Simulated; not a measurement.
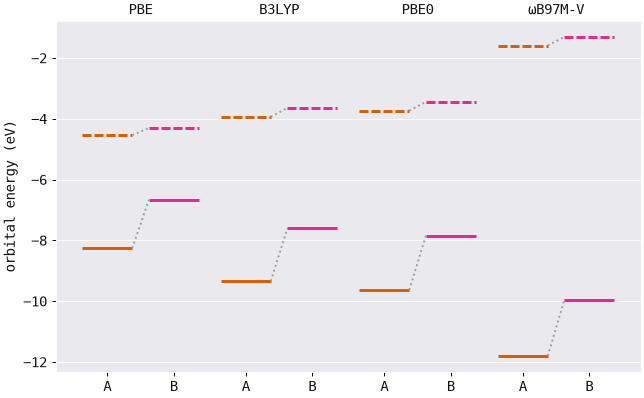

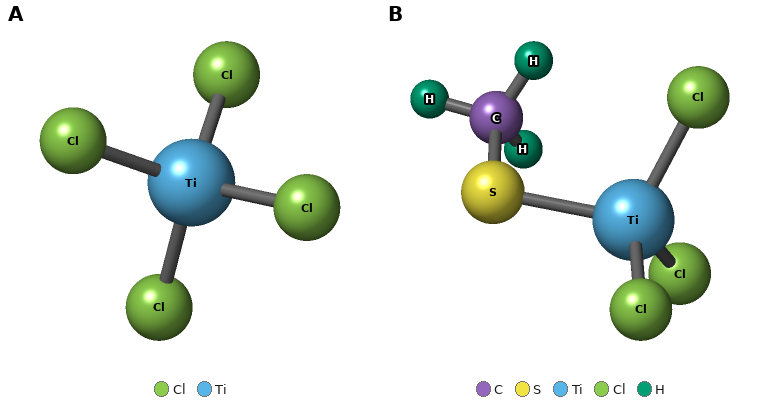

One change: A, TiCl₄ (SMILES [Cl][Ti]([Cl])([Cl])[Cl]), becomes B, CH₃Cl₃STi (SMILES C[S][Ti]([Cl])([Cl])[Cl]). Cl on Ti is replaced by CH₃S (bound through S). HOMO (solid) and LUMO (dashed) computed in def2-TZVPP at PBE0-D4/def2-TZVP geometries, both minima by their frequencies, gas phase.

**What does the change do to HOMO and LUMO?**

PBE: the HOMO rises by 1.59 eV, the LUMO rises by 0.23 eV, and the separation goes from 3.72 to 2.36 eV. B3LYP: the HOMO rises by 1.73 eV, the LUMO rises by 0.29 eV, and the separation goes from 5.40 to 3.96 eV. PBE0: the HOMO rises by 1.79 eV, the LUMO rises by 0.29 eV, and the separation goes from 5.90 to 4.40 eV. ωB97M-V: the HOMO rises by 1.85 eV, the LUMO rises by 0.28 eV, and the separation goes from 10.21 to 8.64 eV.

**Do the functionals agree on the effect?**

They agree on the direction for both levels; the HOMO shift lies between 1.59 and 1.85 eV and the LUMO shift between 0.23 and 0.29 eV, while the separations themselves differ by up to 6.5 eV between functionals.
